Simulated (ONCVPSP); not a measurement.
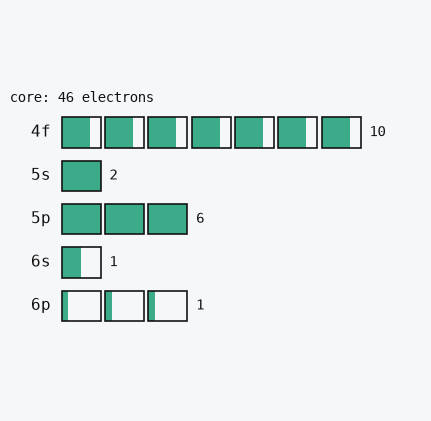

*The valence shells of the reference configuration: a box for each of the 2l + 1 orbitals, shaded by the share of the shell that is filled, with the electron count at the right.*

# Dy: pseudopotential generation (part 1 of 2)

- system: dysprosium (Dy, Z = 66), core [Kr] 4d10, reference valence 4f10 5s2 5p6 6s1 6p1, valence charge 20.
- method: ONCV potential, LDA (Perdew-Wang 92), non-relativistic, made with ONCVPSP 4.0.1

Output (extracts):
```
ONCVPSP  (Optimized Norm-Conservinng Vanderbilt PSeudopotential)
scalar-relativistic version 4.0.1

#   n    l    f        energy (Ha)
    1    0    2.00    -1.8432725E+03
    2    0    2.00    -2.9538732E+02
    2    1    6.00    -2.8160326E+02
    3    0    2.00    -6.5343726E+01
    3    1    6.00    -5.9136279E+01
    3    2   10.00    -4.7531098E+01
    4    0    2.00    -1.2595748E+01
    4    1    6.00    -1.0138618E+01
    4    2   10.00    -5.7309197E+00
    4    3   10.00    -3.0987333E-01
    5    0    2.00    -1.5929497E+00
    5    1    6.00    -9.4778774E-01
    6    0    1.00    -1.5647651E-01
    6    1    1.00    -6.9578637E-02

Reference configufation results
  iterations    38
  all-electron total energy (Ha)   -1.16377526D+04

Begin loop to  construct optimized pseudo wave functions
and semi-local pseudopoentials for all angular momenta

Calculating optimized projector #   1

 for l=   0

    Fraction of norm inside rc  0.978726
    Optimizing pswf for qcut=   4.40 a_B^-1,  ecut=   9.70 Ha
    Residual kinetic energy error=  1.20D-04 Ha

    Energy error per electron        Cutoff
         Ha          eV             Ha
         0.01000     0.27211        3.10
         0.00100     0.02721        7.58
         0.00010     0.00272       10.09
         0.00001     0.00027       24.79

Calculating optimized projector #   2

 for l=   0

    Fraction of norm inside rc  0.097606
    Optimizing pswf for qcut=   4.40 a_B^-1,  ecut=   9.70 Ha
    Residual kinetic energy error=  9.23D-05 Ha

    Energy error per electron        Cutoff
         Ha          eV             Ha
         0.01000     0.27211        2.26
         0.00100     0.02721        6.91
         0.00010     0.00272        9.67
         0.00001     0.00027       25.31

Calculating optimized projector #   1

 for l=   1

    Fraction of norm inside rc  0.978040
    Optimizing pswf for qcut=   5.10 a_B^-1,  ecut=  13.00 Ha
    Residual kinetic energy error=  1.67D-08 Ha

    Energy error per electron        Cutoff
         Ha          eV             Ha
         0.01000     0.27211        5.49
         0.00100     0.02721        7.33
         0.00010     0.00272        8.88
         0.00001     0.00027       10.27

Calculating optimized projector #   2

 for l=   1

    Fraction of norm inside rc  0.064432
    Optimizing pswf for qcut=   5.10 a_B^-1,  ecut=  13.00 Ha
    Residual kinetic energy error=  4.31D-09 Ha

    Energy error per electron        Cutoff
         Ha          eV             Ha
         0.01000     0.27211        3.42
         0.00100     0.02721        5.42
         0.00010     0.00272        7.14
         0.00001     0.00027        8.59

WARNING wellstate: moderately localized bound state found for n= 5 l=  2
WARNING scattering state with energy  0.05000000
WARNING will be used for the first projector

   Wellstate for l =  2  n =  6
     eigenvalue =   0.0500
     asymptotic potential =   0.5500
     half-point radius = 18.0902

   Wellstate for l =  2  n =  6
     eigenvalue =   0.5500
     asymptotic potential =   1.0500
     half-point radius =  4.7392

Calculating optimized projector #   1

 for l=   2

    Fraction of norm inside rc  0.090461
    Optimizing pswf for qcut=   3.90 a_B^-1,  ecut=   7.61 Ha
    Residual kinetic energy error=  5.97D-05 Ha

    Energy error per electron        Cutoff
         Ha          eV             Ha
         0.01000     0.27211        3.81
         0.00100     0.02721        5.70
         0.00010     0.00272        7.34
         0.00001     0.00027       25.39

Calculating optimized projector #   2

 for l=   2

    Fraction of norm inside rc  0.241444
    Optimizing pswf for qcut=   3.90 a_B^-1,  ecut=   7.61 Ha
    Residual kinetic energy error=  7.33D-04 Ha

    Energy error per electron        Cutoff
         Ha          eV             Ha
         0.01000     0.27211        5.77
         0.00100     0.02721        7.36
         0.00010     0.00272       11.56
         0.00001     0.00027       26.89

   Wellstate for l =  3  n =  5
     eigenvalue =   0.5901
     asymptotic potential =   1.0901
     half-point radius =  4.8553

Calculating optimized projector #   1

 for l=   3

    Fraction of norm inside rc  0.814035
    Optimizing pswf for qcut=  17.89 a_B^-1,  ecut= 159.97 Ha
    Residual kinetic energy error=  1.48D-06 Ha

    Energy error per electron        Cutoff
         Ha          eV             Ha
         0.01000     0.27211      100.37
         0.00100     0.02721      115.83
         0.00010     0.00272      128.87
         0.00001     0.00027      140.27

Calculating optimized projector #   2

 for l=   3

    Fraction of norm inside rc  0.029723
    Optimizing pswf for qcut=  17.89 a_B^-1,  ecut= 159.97 Ha
    Residual kinetic energy error=  1.68D-09 Ha

    Energy error per electron        Cutoff
         Ha          eV             Ha
         0.01000     0.27211       77.90
         0.00100     0.02721       98.35
         0.00010     0.00272      114.70
         0.00001     0.00027      128.32

Construct Vanderbilt / Kleinmman-Bylander projectors

B matrix Hermiticity error, ll=   0
   1   2    5.8376E-10

  Orthonormal projector coefficients  1.8816E+01  1.0546E+00

B matrix Hermiticity error, ll=   1
   1   2    2.6606E-10

  Orthonormal projector coefficients  1.2021E+01  4.9079E-01

B matrix Hermiticity error, ll=   2
   1   2   -1.4839E-08

  Orthonormal projector coefficients  6.3767E+00 -1.5321E+00

B matrix Hermiticity error, ll=   3
   1   2   -1.4871E-09

  Orthonormal projector coefficients -1.6949E+01 -5.0171E+00

Model core correction analysis
  based on d2Exc/dn_idn_j

d2excae - all-electron derivatives

   -1.955978D-02   -1.028813D-02   -8.328801D-03   -1.024479D-03
   -4.890526D-04
   -1.028797D-02   -2.290344D-02   -2.120179D-02   -1.942762D-03
   -9.142932D-04
   -8.328660D-03   -2.120176D-02   -2.118126D-02   -3.295636D-03
   -1.317011D-03
   -1.024303D-03   -1.942550D-03   -3.294782D-03   -2.596070D-02
   -2.045339D-02
   -4.890174D-04   -9.142895D-04   -1.316909D-03   -2.045134D-02
   -2.323298D-02

d2excps - pseudofunction derivatives with no core correction

   -4.275392D-02   -1.903417D-02   -1.276023D-02   -1.722202D-03
   -7.524721D-04
   -1.903431D-02   -2.259339D-02   -2.099994D-02   -1.999881D-03
   -9.291552D-04
   -1.276022D-02   -2.099984D-02   -2.180512D-02   -3.300045D-03
   -1.354313D-03
   -1.722057D-03   -1.999677D-03   -3.299190D-03   -2.596819D-02
   -2.045450D-02
   -7.524479D-04   -9.291486D-04   -1.354211D-03   -2.045245D-02
   -2.323515D-02

rms 2nd derivative error    5.410823E-03

rmatch, rhocmatch    0.8560   17.1996

Coarse scan for minimum error
  matrix elements: rms 2nd-derivative errors (mHa)
  column index : amplitude prefactor to rhocmatch
  row index : scale prefactor to rmatch

         1.500  2.000  2.500  3.000  3.500  4.000  4.500  5.000  5.500  6.000

  1.0    4.775  4.600  4.438  4.287  4.146  4.013  3.887  3.768  3.654  3.547
  1.1    4.586  4.363  4.157  3.968  3.792  3.627  3.474  3.329  3.194  3.066
  1.2    4.387  4.117  3.871  3.647  3.441  3.252  3.077  2.915  2.765  2.626
  1.3    4.188  3.876  3.597  3.347  3.121  2.918  2.736  2.571  2.423  2.290
  1.4    3.999  3.654  3.354  3.093  2.866  2.669  2.500  2.355  2.234  2.135
  1.5    3.829  3.468  3.167  2.917  2.712  2.548  2.420  2.325  2.258  2.215
  1.6    3.691  3.335  3.057  2.845  2.691  2.586  2.523  2.494  2.492  2.513
  1.7    3.596  3.271  3.043  2.895  2.812  2.780  2.787  2.823  2.881  2.952
  1.8    3.553  3.285  3.129  3.060  3.054  3.093  3.162  3.251  3.352  3.459
  1.9    3.567  3.376  3.304  3.314  3.378  3.475  3.592  3.718  3.849  3.981

Nelder-Mead iteration
 converged in  31 steps
amplitude prefactor, scale prefactor
   64.7368    0.9323

Optimized Teter model core charge

d2excps - pseudofunction derivatives with core correction

   -1.866577D-02   -1.227863D-02   -9.753077D-03   -1.126118D-03
   -5.598498D-04
   -1.227851D-02   -1.977615D-02   -1.971409D-02   -1.758220D-03
   -8.498468D-04
   -9.752931D-03   -1.971397D-02   -2.104500D-02   -3.195667D-03
   -1.308549D-03
   -1.125943D-03   -1.758000D-03   -3.194812D-03   -2.594719D-02
   -2.044800D-02
   -5.598157D-04   -8.498383D-04   -1.308447D-03   -2.044594D-02
   -2.323237D-02

rms 2nd derivative error    1.041796E-03

Pseudoatom total energy -149.360832

Diagnostic tests using Vanderbilt-Kleinman-Bylander pseudopotentials
  1 or more projectors used as specified by nproj input data

   l    rcore       rmatch      e in        delta e   norm test  slope test

   0   2.5581679   2.6358394  -1.5929497   0.0000000   1.0000000   1.0000000
   0   2.5581679   2.6358394  -0.1564765   0.0000000   1.0000000   1.0000000

   1   3.0065922   3.0978788  -0.9477877   0.0000000   1.0000000   1.0000000
   1   3.0065922   3.0978788  -0.0695786   0.0000000   1.0000000   1.0000000

   2   2.6516544   2.7321644   0.0500000  -0.0000558   0.9999391   0.9999391
   2   2.6516544   2.7321644   0.5500000   0.0000141   0.9999441   0.9999441

   3   1.1545098   1.1895632  -0.3098733  -0.0000056   0.9999962   0.9999919
   3   1.1545098   1.1895632   0.5901267  -0.0000001   0.9999995   0.9999995

 Testing for bound ghosts
   n   l    E NL Schr. Eq   E Basis Diag.   E Cutoff

       0                      -11.174521     40.53  WARNING - GHOST(-)
   1   0       -1.592950       -1.592912     40.53
   2   0       -0.156477       -0.143317     40.53

       1                       -2.259363     24.90  WARNING - GHOST(-)
   2   1       -0.947788       -0.947488     24.90
   3   1       -0.069579       -0.052998     24.90

   3   2       -0.109133       -0.106135     49.25

   4   3       -0.309879       -0.306501    222.36

 Testing for highly-localized positive-energy ghosts
       l    <radius>/rc     E Basis Diag.   E Cutoff

       2        0.236887        1.681998     49.25  WARNING - GHOST(+)

Test configuration 0

   n   l     f        eae           eps        diff
   1   0  2.0000-1843.27246869
   2   0  2.0000 -295.38732296
   2   1  6.0000 -281.60326228
   3   0  2.0000  -65.34372563
   3   1  6.0000  -59.13627878
   3   2 10.0000  -47.53109834
   4   0  2.0000  -12.59574842
   4   1  6.0000  -10.13861779
   4   2 10.0000   -5.73091973
   4   3 10.0000   -0.30987333   -0.30987889   -5.56D-06
   5   0  2.0000   -1.59294974   -1.59294974    0.00D+00
   5   1  6.0000   -0.94778774   -0.94778774    0.00D+00
   6   0  1.0000   -0.15647651   -0.15647651    0.00D+00
   6   1  1.0000   -0.06957864   -0.06957864    0.00D+00

    Total energies and differences
      AE_ref= -1.16377526D+04  AE_tst= -1.16377526D+04  dif=  0.00D+00
      PS_ref= -1.49360832D+02  PS_tst= -1.49360832D+02  dif= -1.22D-11
      PSP excitation error=  1.22D-11

Test configuration 1

   n   l     f        eae           eps        diff
   1   0  2.0000-1843.22753524
   2   0  2.0000 -295.34259743
   2   1  6.0000 -281.55852794
   3   0  2.0000  -65.29926700
   3   1  6.0000  -59.09181221
   3   2 10.0000  -47.48659185
   4   0  2.0000  -12.55103051
   4   1  6.0000  -10.09388126
   4   2 10.0000   -5.68613930
   4   3 10.0000   -0.26508548   -0.26456486    5.21D-04
   5   0  2.0000   -1.54776590   -1.54787090   -1.05D-04
   5   1  6.0000   -0.90330596   -0.90345917   -1.53D-04
   6   0  2.0000   -0.13282729   -0.13283124   -3.94D-06

    Total energies and differences
      AE_ref= -1.16377526D+04  AE_tst= -1.16378371D+04  dif= -8.45D-02
      PS_ref= -1.49360832D+02  PS_tst= -1.49445346D+02  dif= -8.45D-02
      PSP excitation error= -1.70D-05

Test configuration 2

   n   l     f        eae           eps        diff
   1   0  2.0000-1843.45854030
   2   0  2.0000 -295.57291951
   2   1  6.0000 -281.78895332
   3   0  2.0000  -65.52886984
   3   1  6.0000  -59.32144775
   3   2 10.0000  -47.71631248
   4   0  2.0000  -12.78102500
   4   1  6.0000  -10.32391386
   4   2 10.0000   -5.91625013
   4   3 10.0000   -0.49514371   -0.49506544    7.83D-05
   5   0  2.0000   -1.77822755   -1.77824484   -1.73D-05
   5   1  6.0000   -1.13262873   -1.13270752   -7.88D-05
   6   0  1.0000   -0.31191864   -0.31191472    3.92D-06

    Total energies and differences
      AE_ref= -1.16377526D+04  AE_tst= -1.16376165D+04  dif=  1.36D-01
      PS_ref= -1.49360832D+02  PS_tst= -1.49224827D+02  dif=  1.36D-01
      PSP excitation error=  1.85D-05

Test configuration 3

   n   l     f        eae           eps        diff
   1   0  2.0000-1843.72882978
   2   0  2.0000 -295.84194828
   2   1  6.0000 -282.05816778
   3   0  2.0000  -65.79658269
   3   1  6.0000  -59.58922007
   3   2 10.0000  -47.98424117
   4   0  2.0000  -13.04942619
   4   1  6.0000  -10.59238221
   4   2 10.0000   -6.18485599
   4   3 10.0000   -0.76359318   -0.76439898   -8.06D-04
   5   0  2.0000   -2.04722717   -2.04709877    1.28D-04
   5   1  6.0000   -1.39925370   -1.39919154    6.22D-05

    Total energies and differences
      AE_ref= -1.16377526D+04  AE_tst= -1.16372108D+04  dif=  5.42D-01
      PS_ref= -1.49360832D+02  PS_tst= -1.48819071D+02  dif=  5.42D-01
      PSP excitation error=  4.52D-05

Test configuration 4

   n   l     f        eae           eps        diff
   1   0  2.0000-1843.67961084
   2   0  2.0000 -295.78378672
   2   1  6.0000 -282.00173212
   3   0  2.0000  -65.73021252
   3   1  6.0000  -59.52328045
   3   2 10.0000  -47.91908217
   4   0  2.0000  -12.98683201
   4   1  6.0000  -10.53015036
   4   2 10.0000   -6.12314611
   4   3 10.0000   -0.69759302   -0.69716750    4.26D-04
   5   0  2.0000   -1.96475717   -1.96644794   -1.69D-03
   5   1  5.0000   -1.30470006   -1.30709368   -2.39D-03
   6   0  2.0000   -0.36755395   -0.36749399    6.00D-05

    Total energies and differences
      AE_ref= -1.16377526D+04  AE_tst= -1.16367376D+04  dif=  1.01D+00
      PS_ref= -1.49360832D+02  PS_tst= -1.48344724D+02  dif=  1.02D+00
      PSP excitation error= -1.18D-03
```

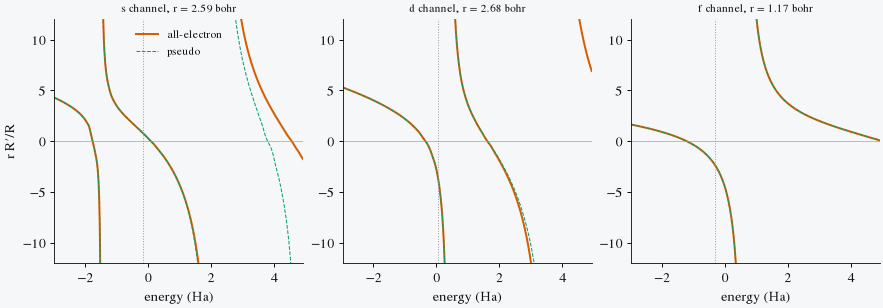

*Logarithmic derivatives r R′/R at the test radius against energy, all-electron atom (solid) and pseudo-atom (dashed). Here R(r) is the radial function. The dotted line marks the reference energy of the channel. Not drawn: p: not judged, the stored energies step over a narrow level.*

- Poles, where the radial function vanishes at the test radius: s: all-electron at -1.5 and 2.2 Ha, pseudo at -1.5 and 2.2 Ha; d: all-electron at 0.4 and 3.7 Ha, pseudo at 0.4 and 4.0 Ha; f: all-electron at 0.6 Ha, pseudo at 0.6 Ha.
- Zeros of the logarithmic derivative: s: all-electron -1.8, 0.1 and 4.6 Ha, pseudo -1.8, 0.1 and 3.8 Ha; d: all-electron -0.4 and 1.6 Ha, pseudo -0.4 and 1.6 Ha; f: all-electron -1.2 Ha, pseudo -1.2 Ha. The potential isn't sound: its ghost test gives GHOST(-) flagged for s at -304.1 eV, p at -61.5 eV; GHOST(+) flagged for d at 45.8 eV.

(Continued in part 2.) Outcome of the run: generated, with a ghost state.

The ONCVPSP run behind this needed 7.1 s on one thread (processor not recorded).
